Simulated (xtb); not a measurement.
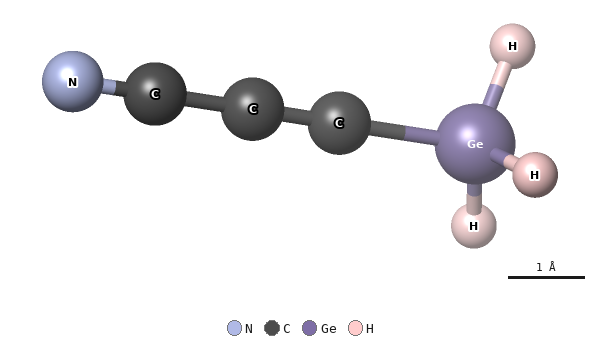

Figure 1. The starting structure (ball-and-stick view, seen at a tilt). Sticks mark near contacts. Bond lengths as drawn: C–C 1.21 to 1.36 Å, C–Ge 1.89 Å, C–N 1.15 Å and Ge–H 1.49 Å.

## Geometry relaxation of C₃H₃GeN (part 1 of 3)

- system: C₃H₃GeN, SMILES N#CC#[C][GeH3]
- method: GFN1-xTB (xtb 6.7.1)

The geometry comes from this level: GFN2-xTB.

**Input (start.xyz)**
```
8

N      2.604380    -2.513160     1.459660
C      1.839340    -1.770010     1.031700
C      0.928340    -0.892100     0.521860
C      0.112880    -0.116040     0.067990
Ge    -1.147440     1.106290    -0.643510
H     -1.127060     2.321600     0.215480
H     -0.729860     1.418310    -2.037570
H     -2.480590     0.445110    -0.615610
```

**File .CHRG**
```
0
```

**File .UHF**
```
0
```

Launch command:
```bash
xtb --gfn 1 -o vtight --parallel 1 -- start.xyz | tee out.txt
```

**What the program printed**
```
* xtb version 6.7.1
   ID    Z sym.   atoms
    1    7 N      1
    2    6 C      2-4
    3   32 Ge     5
    4    1 H      6-8

           -------------------------------------------------
          |                Calculation Setup                |
           -------------------------------------------------

          program call               : xtb --gfn 1 -o vtight --parallel 1 -- start.xyz
          coordinate file            : start.xyz
          omp threads                :                     1

           -------------------------------------------------
          |                 G F N 1 - x T B                 |
           -------------------------------------------------

      * Hamiltonian:
        H0-scaling (s, p, d)           1.850000    2.250000    2.000000
        zeta-weighting                 0.000000
      * Dispersion:
        s8                             2.400000
        a1                             0.630000
        a2                             5.000000
        s9                             0.000000
      * Repulsion:
        kExp                           1.500000
        rExp                           1.000000
      * Coulomb:
        alpha                          2.000000
        third order                    atomic
        anisotropic                    false
      * Halogen bond correction:
        rad-scale                      1.300000
        damping                        0.440000

          ...................................................
          :                      SETUP                      :
          :.................................................:
          :  # basis functions                  32          :
          :  # atomic orbitals                  31          :
          :  # shells                           17          :
          :  # electrons                        24          :
          :  # halogen bonds                     0          :
          :  max. iterations                   250          :
          :  Hamiltonian                  GFN1-xTB          :
          :  restarted?                      false          :
          :  GBSA solvation                  false          :
          :  PC potential                    false          :
          :  electronic temp.          300.0000000     K    :
          :  accuracy                    1.0000000          :
          :  -> integral cutoff          0.2500000E+02      :
          :  -> integral neglect         0.1000000E-07      :
          :  -> SCF convergence          0.1000000E-05 Eh   :
          :  -> wf. convergence          0.2000000E-04 e    :
          :  Broyden damping             0.4000000          :
          :  net charge                          0          :
          :  unpaired electrons                  0          :
          ...................................................

 iter      E             dE          RMSdq      gap      omega  full diag
   1    -12.9237047 -0.129237E+02  0.836E+00    4.62       0.0  T
   2    -12.9633553 -0.396506E-01  0.480E+00    4.47       1.0  T
   3    -12.9483206  0.150347E-01  0.148E+00    4.32       1.0  T
   4    -12.9687834 -0.204628E-01  0.492E-01    4.51       1.0  T
   5    -12.9710896 -0.230623E-02  0.162E-01    4.52       1.0  T
   6    -12.9712510 -0.161360E-03  0.547E-02    4.54       1.0  T
   7    -12.9712599 -0.890818E-05  0.176E-02    4.55       2.0  T
   8    -12.9712630 -0.309177E-05  0.181E-03    4.54      19.6  T
   9    -12.9712630  0.258713E-07  0.181E-03    4.54      19.5  T
  10    -12.9712630 -0.387678E-07  0.565E-04    4.54      62.6  T
  11    -12.9712630 -0.436613E-08  0.297E-05    4.54    1188.9  T
  12    -12.9712630 -0.135572E-10  0.453E-07    4.54   78018.6  T

   *** convergence criteria satisfied after 12 iterations ***

         #    Occupation            Energy/Eh            Energy/eV
      -------------------------------------------------------------
         1        2.0000           -0.7680950             -20.9009
       ...           ...                  ...                  ...
         6        2.0000           -0.5467092             -14.8767
         7        2.0000           -0.5213218             -14.1859
         8        2.0000           -0.5033895             -13.6979
         9        2.0000           -0.5032620             -13.6945
        10        2.0000           -0.4996403             -13.5959
        11        2.0000           -0.4800720             -13.0634
        12        2.0000           -0.4800451             -13.0627 (HOMO)
        13                         -0.3130220              -8.5178 (LUMO)
        14                         -0.3129851              -8.5168
        15                         -0.2549792              -6.9383
        16                         -0.2548907              -6.9359
        17                         -0.2231708              -6.0728
       ...                                ...                  ...
        31                          1.4986748              40.7810
      -------------------------------------------------------------
                  HL-Gap            0.1670231 Eh            4.5449 eV
             Fermi-level           -0.3965336 Eh          -10.7902 eV

 SCC (total)                   0 d,  0 h,  0 min,  0.007 sec
 SCC setup                      ...        0 min,  0.000 sec (  1.150%)
 Dispersion                     ...        0 min,  0.000 sec (  0.464%)
 classical contributions        ...        0 min,  0.000 sec (  0.187%)
 integral evaluation            ...        0 min,  0.002 sec ( 23.586%)
 iterations                     ...        0 min,  0.002 sec ( 31.693%)
 molecular gradient             ...        0 min,  0.003 sec ( 40.489%)
 printout                       ...        0 min,  0.000 sec (  2.317%)

         :::::::::::::::::::::::::::::::::::::::::::::::::::::
         ::                     SUMMARY                     ::
         :::::::::::::::::::::::::::::::::::::::::::::::::::::
         :: total energy             -12.703454272858 Eh    ::
         :: gradient norm              0.023489344021 Eh/a0 ::
         :: HOMO-LUMO gap              4.544931238232 eV    ::
         ::.................................................::
         :: SCC energy               -12.971263019806 Eh    ::
         :: -> electrostatic           0.032085540917 Eh    ::
         :: repulsion energy           0.270292051358 Eh    ::
         :: dispersion energy         -0.002483304410 Eh    ::
         :: halogen bond corr.         0.000000000000 Eh    ::
         :: add. restraining           0.000000000000 Eh    ::
         :: total charge              -0.000000000000 e     ::
         :::::::::::::::::::::::::::::::::::::::::::::::::::::

      -----------------------------------------------------------
     |                   =====================                   |
     |                        A N C O P T                        |
     |                   =====================                   |
     |               Approximate Normal Coordinate               |
     |                Rational Function Optimizer                |
      -----------------------------------------------------------
      -----------------------------------------------------------
     |                   =====================                   |
     |                        A N C O P T                        |
     |                   =====================                   |
     |               Approximate Normal Coordinate               |
     |                Rational Function Optimizer                |
      -----------------------------------------------------------

          ...................................................
          :                      SETUP                      :
          :.................................................:
          :   optimization level         verytight          :
          :   max. optcycles                   200          :
          :   ANC micro-cycles                  20          :
          :   degrees of freedom                18          :
          :.................................................:
          :   RF solver                   davidson          :
          :   write xtbopt.log                true          :
          :   linear?                        false          :
          :   energy convergence         0.1000000E-06 Eh   :
          :   grad. convergence          0.2000000E-03 Eh/α :
          :   maxmium RF displ.          1.0000000          :
          :   Hlow (freq-cutoff)         0.1000000E-01      :
          :   Hmax (freq-cutoff)         5.0000000          :
          :   S6 in model hess.         20.0000000          :
          ...................................................

generating ANC from exact Hessian ...
Using Lindh-Hessian (1995)
 Shifting diagonal of input Hessian by    1.0303154127731709E-002
 Lowest  eigenvalues of input Hessian
    0.000000    0.010000    0.000000    0.000000    0.000000    0.000000
    0.000000    0.010708    0.010883    0.017446    0.025594    0.025850
    0.028087    0.031373    0.052036    0.169672    0.315109    0.355306
 Highest eigenvalues
    0.547595    0.560145    0.697610    0.903260    2.090238    2.857290

........................................................................
.............................. CYCLE    1 ..............................
........................................................................

 iter      E             dE          RMSdq      gap      omega  full diag
   1    -12.9712630 -0.129713E+02  0.124E-07    4.54       0.0  T
   2    -12.9712630 -0.248690E-13  0.685E-08    4.54  100000.0  T
   3    -12.9712630  0.106581E-13  0.372E-08    4.54  100000.0  T
     SCC iter.                  ...        0 min,  0.001 sec
     gradient                   ...        0 min,  0.003 sec
 * total energy  :   -12.7034543 Eh     change       -0.5329071E-14 Eh
   gradient norm :     0.0234893 Eh/α   predicted     0.0000000E+00 (-100.00%)
   displ. norm   :     0.1088197 α      lambda       -0.9362181E-03
   maximum displ.:     0.0998689 α      in ANC's #6, #12, #10, ...

........................................................................
.............................. CYCLE    2 ..............................
........................................................................

 iter      E             dE          RMSdq      gap      omega  full diag
   1    -12.9589417 -0.129589E+02  0.515E-02    4.47       0.0  T
   2    -12.9589498 -0.814532E-05  0.265E-02    4.47       1.3  T
   3    -12.9589526 -0.279007E-05  0.168E-02    4.47       2.1  T
   4    -12.9589533 -0.680153E-06  0.642E-03    4.47       5.5  T
   5    -12.9589535 -0.166817E-06  0.118E-03    4.47      30.0  T
   6    -12.9589535 -0.414151E-08  0.385E-04    4.47      91.9  T
   7    -12.9589535 -0.199320E-08  0.636E-05    4.47     556.1  T
   8    -12.9589535 -0.426912E-10  0.486E-06    4.47    7269.3  T
     SCC iter.                  ...        0 min,  0.001 sec
     gradient                   ...        0 min,  0.003 sec
 * total energy  :   -12.7039036 Eh     change       -0.4493661E-03 Eh
   gradient norm :     0.0067724 Eh/α   predicted    -0.4736524E-03 (   5.40%)
   displ. norm   :     0.0073060 α      lambda       -0.1804749E-04
   maximum displ.:     0.0048575 α      in ANC's #3, #10, #2, ...

........................................................................
.............................. CYCLE    3 ..............................
........................................................................

 iter      E             dE          RMSdq      gap      omega  full diag
   1    -12.9594852 -0.129595E+02  0.506E-03    4.49       0.0  T
   2    -12.9594853 -0.182178E-06  0.268E-03    4.49      13.2  T
   3    -12.9594854 -0.445153E-07  0.103E-03    4.49      34.2  T
   4    -12.9594854 -0.764652E-08  0.840E-04    4.49      42.1  T
   5    -12.9594854 -0.247063E-08  0.220E-04    4.49     160.6  T
   6    -12.9594854 -0.196518E-10  0.417E-05    4.49     847.5  T
   7    -12.9594854 -0.947331E-11  0.326E-05    4.49    1085.3  T
     SCC iter.                  ...        0 min,  0.001 sec
     gradient                   ...        0 min,  0.003 sec
 * total energy  :   -12.7039142 Eh     change       -0.1058826E-04 Eh
   gradient norm :     0.0021049 Eh/α   predicted    -0.9022975E-05 ( -14.78%)
   displ. norm   :     0.0420512 α      lambda       -0.2980419E-04
   maximum displ.:     0.0385618 α      in ANC's #3, #2, #10, ...

........................................................................
.............................. CYCLE    4 ..............................
........................................................................

 iter      E             dE          RMSdq      gap      omega  full diag
   1    -12.9602217 -0.129602E+02  0.953E-03    4.52       0.0  T
   2    -12.9602224 -0.664145E-06  0.585E-03    4.52       6.0  T
   3    -12.9602226 -0.203358E-06  0.201E-03    4.52      17.6  T
   4    -12.9602226 -0.177858E-07  0.169E-03    4.52      20.9  T
   5    -12.9602226 -0.867973E-08  0.448E-04    4.52      78.8  T
   6    -12.9602226 -0.683080E-10  0.982E-05    4.52     359.9  T
   7    -12.9602226 -0.705356E-10  0.672E-05    4.52     525.8  T
     SCC iter.                  ...        0 min,  0.001 sec
     gradient                   ...        0 min,  0.003 sec
 * total energy  :   -12.7038463 Eh     change        0.6796452E-04 Eh
   gradient norm :     0.0079748 Eh/α   predicted    -0.1492713E-04 (-121.96%)
   displ. norm   :     0.0364094 α      lambda       -0.1413275E-03
   maximum displ.:     0.0333142 α      in ANC's #3, #2, #10, ...

........................................................................
.............................. CYCLE    5 ..............................
........................................................................

 iter      E             dE          RMSdq      gap      omega  full diag
   1    -12.9595677 -0.129596E+02  0.741E-03    4.49       0.0  T
   2    -12.9595681 -0.408026E-06  0.444E-03    4.49       8.0  T
   3    -12.9595682 -0.123308E-06  0.153E-03    4.49      23.1  T
   4    -12.9595683 -0.121946E-07  0.132E-03    4.49      26.7  T
   5    -12.9595683 -0.557084E-08  0.364E-04    4.49      97.1  T
   6    -12.9595683 -0.611511E-10  0.703E-05    4.49     503.1  T
   7    -12.9595683 -0.375344E-10  0.501E-05    4.49     705.0  T
     SCC iter.                  ...        0 min,  0.001 sec
     gradient                   ...        0 min,  0.003 sec
 * total energy  :   -12.7039171 Eh     change       -0.7080330E-04 Eh
   gradient norm :     0.0002640 Eh/α   predicted    -0.7075673E-04 (  -0.07%)
   displ. norm   :     0.0022877 α      lambda       -0.1850801E-06
   maximum displ.:     0.0011064 α      in ANC's #4, #8, #1, ...

........................................................................
.............................. CYCLE    6 ..............................
........................................................................

 iter      E             dE          RMSdq      gap      omega  full diag
   1    -12.9595169 -0.129595E+02  0.452E-04    4.49       0.0  T
   2    -12.9595169 -0.862851E-09  0.155E-04    4.49     228.1  T
   3    -12.9595169 -0.645493E-10  0.840E-05    4.49     421.1  T
     SCC iter.                  ...        0 min,  0.001 sec
     gradient                   ...        0 min,  0.004 sec
 * total energy  :   -12.7039173 Eh     change       -0.2124845E-06 Eh
   gradient norm :     0.0001963 Eh/α   predicted    -0.9227990E-07 ( -56.57%)
   displ. norm   :     0.0092239 α      lambda       -0.6920541E-06
   maximum displ.:     0.0050072 α      in ANC's #11, #4, #2, ...

........................................................................
.............................. CYCLE    7 ..............................
........................................................................
```

Cost: the xtb run behind this (8 atoms in its input) took 0.09 s of wall time on one thread of Intel Xeon at 2.7 GHz. The host was shared, so the time is rough.
